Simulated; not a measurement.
# Na on Nb(110): the work function

The potential energy of an electron, averaged over planes parallel to the surface, for a clean slab of Nb(110) and one with Na on its upper face (RPBE). Zero is each slab's Fermi level.

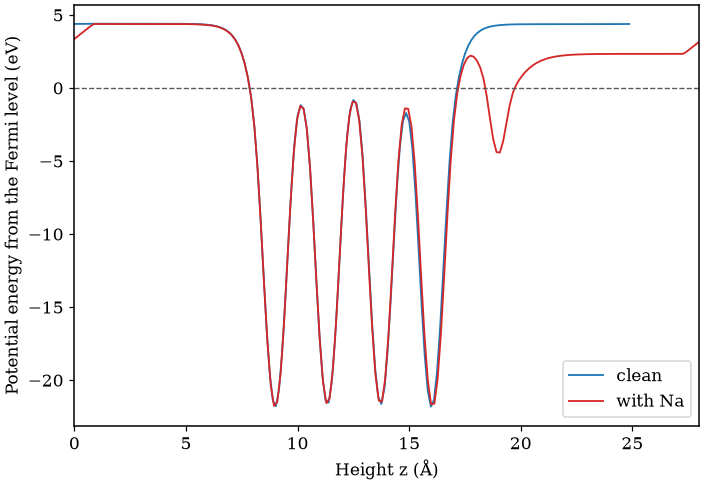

There is one Na atom to 15.4 Å² of surface. Na lowers the work function of the covered face from 4.37 to 2.33 eV; the bare lower face of the same slab stays at 4.38 eV. A drop means that the layer carries a dipole with its positive end outwards, of 0.17 e Å for each adsorbate. The slopes at the cell's edges are the counter-step of the dipole correction.

Values given without a source come from calculations.

Run times and hardware (RPBE, cutoff 420 eV), all on 4 threads of Arm Neoverse N1, shared host:

| run | formula | atoms | k-mesh | wall time |
| --- | --- | --- | --- | --- |
| relaxation of atoms | Nb | 4 | 11×11×1 | 29 s |
| relaxation of atoms and DOS | NaNb8 | 18 | 6×6×1 | 9.1 min |
